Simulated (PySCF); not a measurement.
## Electronic structure of C₃H₅F₃SeSi in real space

```xyz
13

F     2.4132   -0.0697    1.0423
C     1.7720    0.5289   -0.0188
C     0.6779   -0.3885   -0.5280
Se   -0.5477    0.5750   -1.7867
C    -1.8702    0.3827   -0.2995
F    -2.1274    1.5910    0.2939
Si   -0.7176   -0.7756    0.7279
F    -1.2302   -2.2863    0.5300
H     1.3628    1.4734    0.3547
H     2.5318    0.7301   -0.7810
H     1.1153   -1.2573   -1.0232
H    -2.8259    0.0033   -0.6685
H    -0.5584   -0.5067    2.1392
```

Geometry: GFN2-xTB.

Computed with wB97X-D/def2-SVPD, SCF density, gas phase (PySCF 2.14.0).

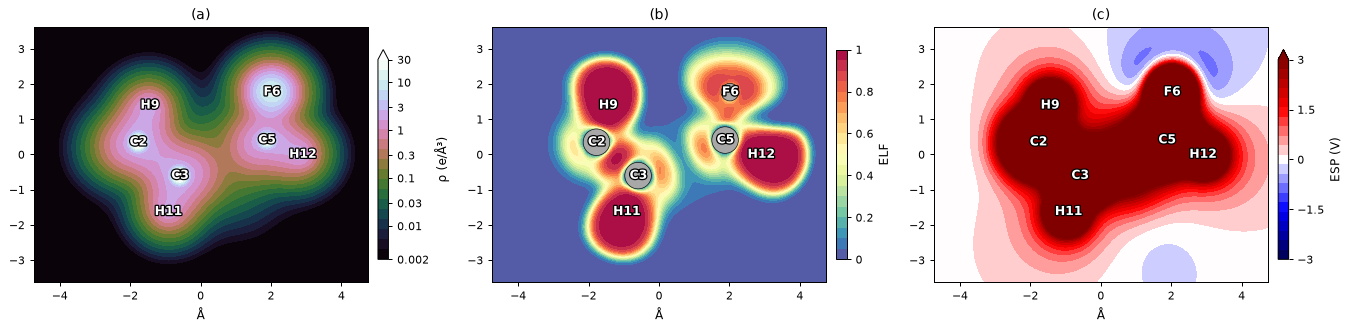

Figure 1. (a) total electron density; (b) ELF; (c) molecular electrostatic potential on the plane of atoms C3, C2 and H9. Grey discs cover the atomic cores in the ELF map.

**What does the map show?**

The section cuts through C, F and H sites. C–F (1.37 Å): ρ is about 2.1 e/Å³ halfway, with its minimum of 1.6 e/Å³ about 0.5 Å from C; the ELF peaks at about 0.85 between the atoms; a polar covalent bond. C–C (1.52 Å): ρ at the midpoint is about 1.7 e/Å³; the ELF peaks at about 0.95 between the atoms: a covalent bond. C–H (1.09 Å): ρ is about 2 e/Å³ halfway; the ELF climbs to about 1 towards the hydrogen, as it does in any bond to H; an ordinary covalent bond to hydrogen. The ELF also peaks beside F6, away from the bonds: lone-pair regions. In this plane, outside the dense part of the molecule, the potential is most negative (−0.8 V) near F6.

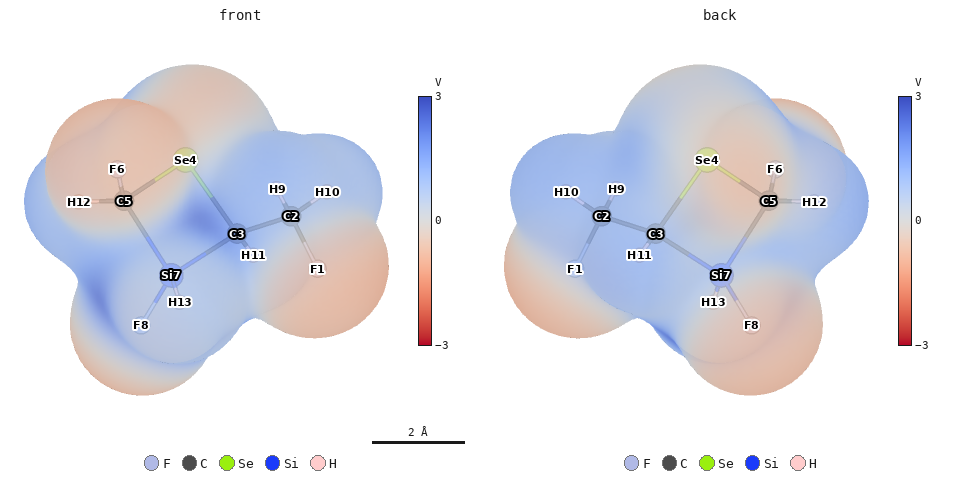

Figure 2. The electrostatic potential painted on the density surface at 0.002 e/bohr³, seen from the front and from behind; the colour scale runs from red (negative) to blue (positive).

**Where is the surface potential most negative and most positive?**

The most negative region (about −0.8 V) lies over F1 and F6, the most positive (about +2.1 V) over Si7.

Timing: the TDDFT wB97X-D/def2-SVPD run behind this (13 atoms in its input) took 88 s of wall time on one thread of Arm Neoverse V2, with a peak memory of 0.99 GiB. The host was shared with other jobs.
